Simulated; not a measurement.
# Bond angles in 80SiO₂–20Na₂O (mol %) glass

An 80SiO₂–20Na₂O (mol %) glass at 2.44 g/cm³. The cell comes from a melt at 4000 K, run with the pair potential of Pedone and co-workers (2006) and cooled to 300 K at 60 K/ps. After that cell and atoms were relaxed with PBE.

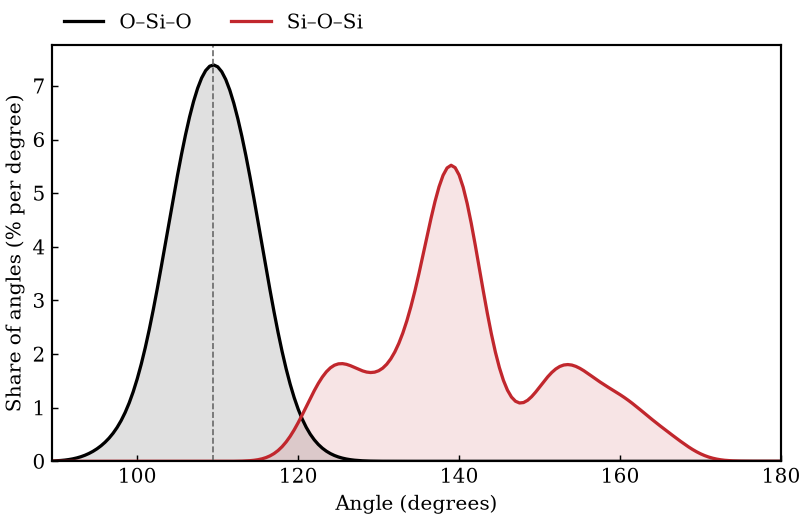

The O–Si–O angles average 109.4° with a standard deviation of 4.4°; every Si atom has four neighbours, and a regular tetrahedron has 109.5° (dashed). The Si–O–Si angles average 140.9° with a standard deviation of 10.9°. So the units are much alike, while the way they join varies: that is where the disorder of the network sits. The curves are smoothed by 3°.

Unless a measurement is named, the values are calculated.

Cost of the run (cell relaxation, PBE, Na2Si4O9, 75 atoms, k-mesh 2×2×2, cutoff 420 eV): 66 s of wall time on 8 threads of Arm Neoverse V2, shared host.
